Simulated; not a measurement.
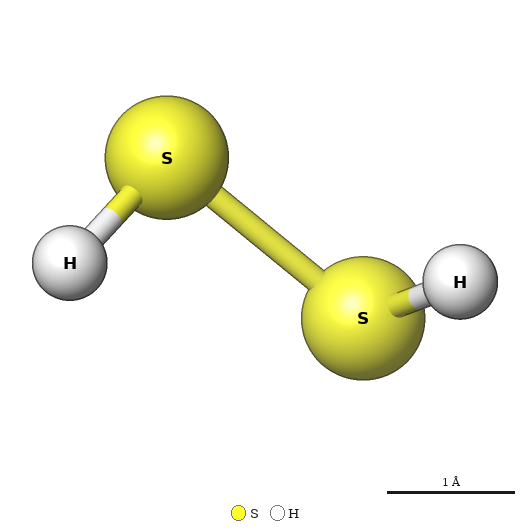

The structure as it stands in the input.

Input file:

```yaml
crystal:
  periodic: [false, false, false]
  atoms:
    - {symbol: S, position_ang: [0.796772, -0.805645, 0.162097]}
    - {symbol: S, position_ang: [0.076537, 1.106367, 0.060903]}
    - {symbol: H, position_ang: [-0.213907, -1.366250, 0.853830]}
    - {symbol: H, position_ang: [-0.603901, 1.005228, -1.097129]}
basis:
  gaussian: {orbitals: def2-SVP}
hamiltonian: {xc: {name: PBE}}
md: {timestep: 2 fs, n_steps: 30, ensemble: nve, temperature: 300, initial_velocities: maxwell_boltzmann, seed: 587}
```

It was started with:

```sh
dft run in.yaml --threads 2 --pin off --events-out ev --progress --plain --max-ram 4352MiB
```

Result (its end):

```
mean field -21686.88524927 eV, -796.9783330119 hartree, gradient 1.7e-5 eV, S^2 0.000000; 1 other end points of the search recorded, 0 dependent functions left out
the calculation of the forces begins
reference -21686.88526986 eV, -796.9783337684 hartree; 17, 17 occupied and 29, 29 virtual orbitals, 526 factors
md step    30: t =    60.00 fs  T =   243.4 K  F+E_penalty+E_count = -21686.88524927 eV  E_kin = 0.062924 eV  conserved = -21686.82232530 eV  (22 SCF iters)
Total energy: -21686.88526986 eV, -796.9783337684 hartree
Atom 0 at     0.799313    -0.819755     0.160014 Å, force     0.949973     0.121848    -0.654561 eV/Å
Atom 1 at     0.067348     1.116460     0.062134 Å, force    -0.040852     0.447916     0.015490 eV/Å
Atom 2 at    -0.114935    -1.332557     0.973753 Å, force    -0.853000    -0.416849     0.589270 eV/Å
Atom 3 at    -0.491442     1.099317    -1.189962 Å, force    -0.056121    -0.152916     0.049801 eV/Å
Dipole moment:    -0.234897    -0.096564    -0.063394 e Å
```

The run converged.

A run of the calculation behind this (4 atoms in its input) needed 9.5 s on 2 threads of Arm Neoverse V2. The host was shared, so the time is rough. The program was a development build.
